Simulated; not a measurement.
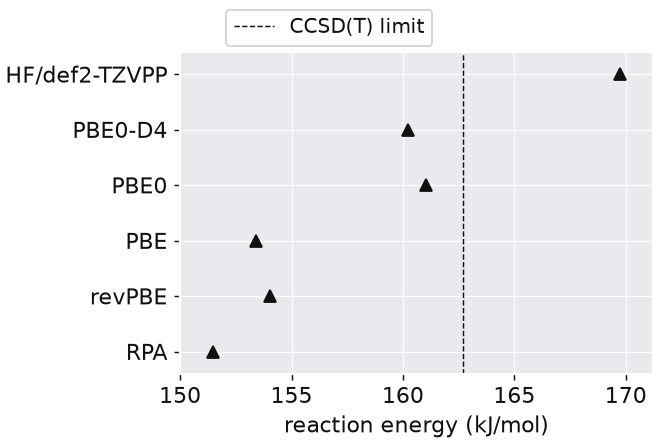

Electronic reaction energy of AlH₂SeF ([F][AlH][SeH]) + CH₄O (CO) → CH₄OSe (OC[SeH]) + AlH₂F ([F][AlH2]) (SMILES in brackets) at several levels (functionals in def2-TZVPP unless a basis is named), isolated molecules at PBE0-D4 triple-zeta geometries, minima by their frequencies, no zero-point or thermal terms. The line is frozen-core CCSD(T) at the basis limit (MP2 extrapolated from triple and quadruple zeta, plus CCSD(T) less MP2 in a smaller set). RPA holds a correlation term that converges slowly with the basis, so part of the distance to the limit is basis error. No dispersion term is added to PBE0, PBE and revPBE. The limit lies 4.1 kJ/mol from CCSD(T)/def2-TZVPP, so the line itself is uncertain by a part of that.

**What range do the values span, the line included?**

From 151.5 kJ/mol (RPA) to 169.8 kJ/mol (HF/def2-TZVPP).

**What do zero-point energy and temperature add?**

Zero-point change −9.5 kJ/mol; at 298.15 K and 1 bar the CCSD(T) limit plus thermal terms gives an enthalpy of reaction of 152.5 and a free energy of 155.0 kJ/mol (harmonic PBE0-D4 modes, ideal gas).

Note: no scalar relativity up to krypton; outer-core shells are correlated without core-valence functions, which makes the correlated values less sure.
